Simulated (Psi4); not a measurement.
**PH3F (charge +2): single-point calculation**

PH3F, charge +2, multiplicity 2, computed with CCSD/def2-TZVPD, UHF (Psi4 1.11).

The run did not end well. The geometry is that of the parent species in another charge or spin state. The geometry comes from this level: GFN2-xTB.

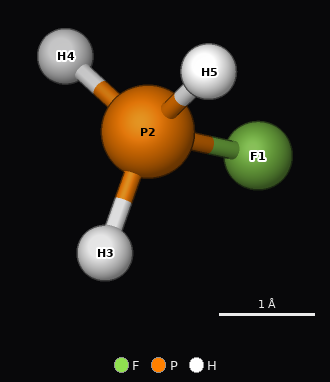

*The input geometry (ball-and-stick view, seen at a tilt; atoms are numbered from 1 in the order of the input).*

The input (fh3p.inp):
```
memory 1600 mb

molecule {
  2 2
  F     -1.365490     0.250400     0.341100
  P      0.122590    -0.022380    -0.030680
  H      0.038180    -0.428620    -1.349370
  H      0.486130    -1.008290     0.868130
  H      0.718590     1.208890     0.170830
  units angstrom
  symmetry c1
}

set basis def2-TZVPD
set reference uhf
set puream true
set scf_type pk
set num_frozen_docc 6
set maxiter 100
set soscf true
set soscf_start_convergence 0.001

energy("ccsd")
```

Run as:
```bash
psi4 -n 1 fh3p.inp fh3p.out
```

Output:
```
Psi4 1.11 release

   => Loading Basis Set <=

    Name: DEF2-TZVPD
    Role: ORBITAL
    Keyword: BASIS

         ---------------------------------------------------------
                                   SCF
                              UHF Reference
                        1 Threads,   1525 MiB Core
         ---------------------------------------------------------

  ==> Geometry <==

    Molecular point group: c1
    Full point group: C1

    Geometry (in Angstrom), charge = 2, multiplicity = 2:

       Center              X                  Y                   Z               Mass
    ------------   -----------------  -----------------  -----------------  -----------------
         F           -0.971260772519     0.178050593975     0.242653386145    18.998403162730
         P            0.516819227481    -0.094729406025    -0.129126613855    30.973761998420
         H            0.432409227481    -0.500969406025    -1.447816613855     1.007825032230
         H            0.880359227481    -1.080639406025     0.769683386145     1.007825032230
         H            1.112819227481     1.136540593975     0.072383386145     1.007825032230

  Running in c1 symmetry.

  Rotational constants: A =      3.06621  B =      0.50134  C =      0.50132 [cm^-1]
  Rotational constants: A =  91922.74451  B =  15029.77661  C =  15029.20339 [MHz]
  Nuclear repulsion =   69.970916065735366

  Charge       = 2
  Multiplicity = 2
  Electrons    = 25
  Nalpha       = 13
  Nbeta        = 12

  ==> Algorithm <==

  SCF Algorithm Type is PK.
  DIIS enabled.
  MOM disabled.
  Fractional occupation disabled.
  Guess Type is SAD.
  Energy threshold   = 1.00e-08
  Density threshold  = 1.00e-08
  Integral threshold = 1.00e-12

  ==> Primary Basis <==

  Basis Set: DEF2-TZVPD
    Blend: DEF2-TZVPD
    Number of shells: 44
    Number of basis functions: 110
    Number of Cartesian functions: 122
    Spherical Harmonics?: true
    Max angular momentum: 3

  ==> Integral Setup <==

  Using in-core PK algorithm.
   Calculation information:
      Number of atoms:                   5
      Number of AO shells:              44
      Number of primitives:             73
      Number of atomic orbitals:       122
      Number of basis functions:       110

      Integral cutoff                 1.00e-12
      Number of threads:                 1

  Performing in-core PK
  Using 37277130 doubles for integral storage.
  We computed 484313 shell quartets total.
  Whereas there are 490545 unique shell quartets.

  ==> DiskJK: Disk-Based J/K Matrices <==

    J tasked:                  Yes
    K tasked:                  Yes
    wK tasked:                  No
    Memory [MiB]:             1144
    Schwarz Cutoff:          1E-12

  Minimum eigenvalue in the overlap matrix is 5.9425171382E-04.
  Reciprocal condition number of the overlap matrix is 7.8509227609E-05.
    Using symmetric orthogonalization.

  ==> Pre-Iterations <==

  SCF Guess: Superposition of Atomic Densities via on-the-fly atomic UHF (no occupation information).

   -------------------------
    Irrep   Nso     Nmo
   -------------------------
     A        110     110
   -------------------------
    Total     110     110
   -------------------------

  ==> Iterations <==

                        Total Energy        Delta E     RMS |[F,P]|

   @UHF iter SAD:  -441.73793048992019   -4.41738e+02   0.00000e+00
   @UHF iter   1:  -440.78132983779801    9.56601e-01   3.86321e-03 DIIS/ADIIS
   @UHF iter   2:  -440.90056201414609   -1.19232e-01   1.81872e-03 DIIS/ADIIS
   @UHF iter   3:  -440.91487774766131   -1.43157e-02   8.12081e-04 DIIS/ADIIS
   @UHF iter   4:  -440.92000548156625   -5.12773e-03   3.82352e-04 SOSCF, nmicro=5
   @UHF iter   5:  -440.89424910478601    2.57564e-02   8.90138e-04 SOSCF, nmicro=5
   @UHF iter   6:  -440.91050967428134   -1.62606e-02   3.13715e-04 SOSCF, nmicro=5
   @UHF iter   7:  -440.92798314929513   -1.74735e-02   4.66122e-04 SOSCF, nmicro=5
   @UHF iter   8:  -440.59820894722071    3.29774e-01   6.32767e-03 SOSCF, nmicro=5
   @UHF iter   9:  -440.79698899853344   -1.98780e-01   1.37705e-03 DIIS/ADIIS
[... 81 lines of further cycles ...]
   @UHF iter  91:  -440.95005599078519   -3.10536e-10   1.39183e-07 SOSCF, nmicro=5
   @UHF iter  92:  -440.95005599109436   -3.09171e-10   9.54065e-08 SOSCF, nmicro=5
   @UHF iter  93:  -440.95005599140188   -3.07523e-10   1.38630e-07 SOSCF, nmicro=5
   @UHF iter  94:  -440.95005599170901   -3.07125e-10   9.50118e-08 SOSCF, nmicro=5
   @UHF iter  95:  -440.95005599201465   -3.05647e-10   1.38082e-07 SOSCF, nmicro=5
   @UHF iter  96:  -440.95005599231968   -3.05022e-10   9.46205e-08 SOSCF, nmicro=5
   @UHF iter  97:  -440.95005599262328   -3.03601e-10   1.37539e-07 SOSCF, nmicro=5
   @UHF iter  98:  -440.95005599292557   -3.02293e-10   9.42323e-08 SOSCF, nmicro=5
   @UHF iter  99:  -440.95005599322644   -3.00872e-10   1.36999e-07 SOSCF, nmicro=5
   @UHF iter 100:  -440.95005599352692   -3.00474e-10   9.38473e-08 SOSCF, nmicro=5

PsiException: Could not converge SCF iterations in 100 iterations.

  Failed to converge.

psi4.driver.p4util.exceptions.SCFConvergenceError: Could not converge SCF iterations in 100 iterations.

Printing out the relevant lines from the Psithon --> Python processed input file:
    core.set_global_option("SCF_TYPE", "pk")
    core.set_global_option("NUM_FROZEN_DOCC", 6)
    core.set_global_option("MAXITER", 100)
    core.set_global_option("SOSCF", "true")
    core.set_global_option("SOSCF_START_CONVERGENCE", 0.001)
--> energy("ccsd")

!-------------------------------------------------------!
!                                                       !
!  Could not converge SCF iterations in 100 iterations. !
!                                                       !
!-------------------------------------------------------!

    Psi4 run time: 0:02:49.27
```

Outcome:

```csv
quantity,value
outcome,not converged
hardware,"1 thread of Intel Xeon (Sapphire Rapids), 16 GiB of memory available, shared host"
wall time,2.8 min
peak memory,0.48 GiB
```

Diagnosis:

The run did not converge: “Could not converge SCF iterations in 100 iterations.” Its last values are not results.
